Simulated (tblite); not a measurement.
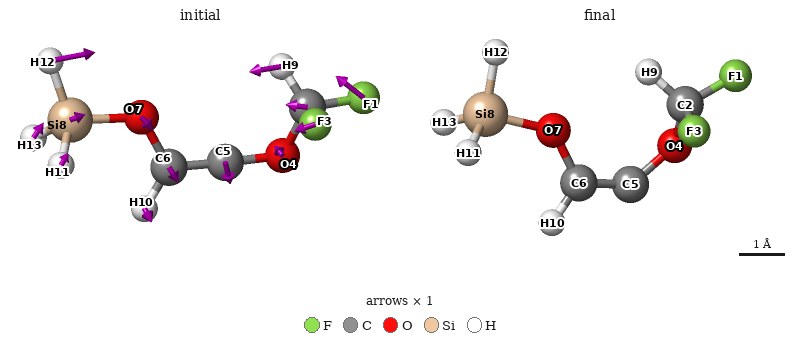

The structure of C3H5F2O2Si (multiplicity 2) before (left) and after (right) a relaxation, at one scale. The purple arrows give the displacements, at their true length.

A ball-and-stick model, seen at a tilt.

Method: GFN2-xTB geometry optimisation, gas phase (tblite). 

Describe what moved and what it gained.

Answer. H12 moves most after the best rigid fit: 1.05 Å. By element the largest moves are H 1.05 Å, F 0.85 Å, C 0.61 Å, O 0.41 Å, Si 0.37 Å. Among the contacts that change: C2–O4 1.414 → 1.375 Å, F1–C2 1.371 → 1.337 Å, Si8–H13 1.489 → 1.462 Å, Si8–H12 1.480 → 1.454 Å. Bond angles that change, for instance: O4–C5–C6 178.2° → 134.1°, O7–Si8–H12 110.1° → 98.1°, C6–O7–Si8 119.8° → 131.6°. After 82 geometry steps the energy has fallen by 0.631 eV.

The GFN2-xTB geometry optimisation behind this (13 atoms in its input) took 0.75 s of wall time on one thread of Arm Neoverse N1, with a peak memory of 0.18 GiB. The host was shared with other jobs.
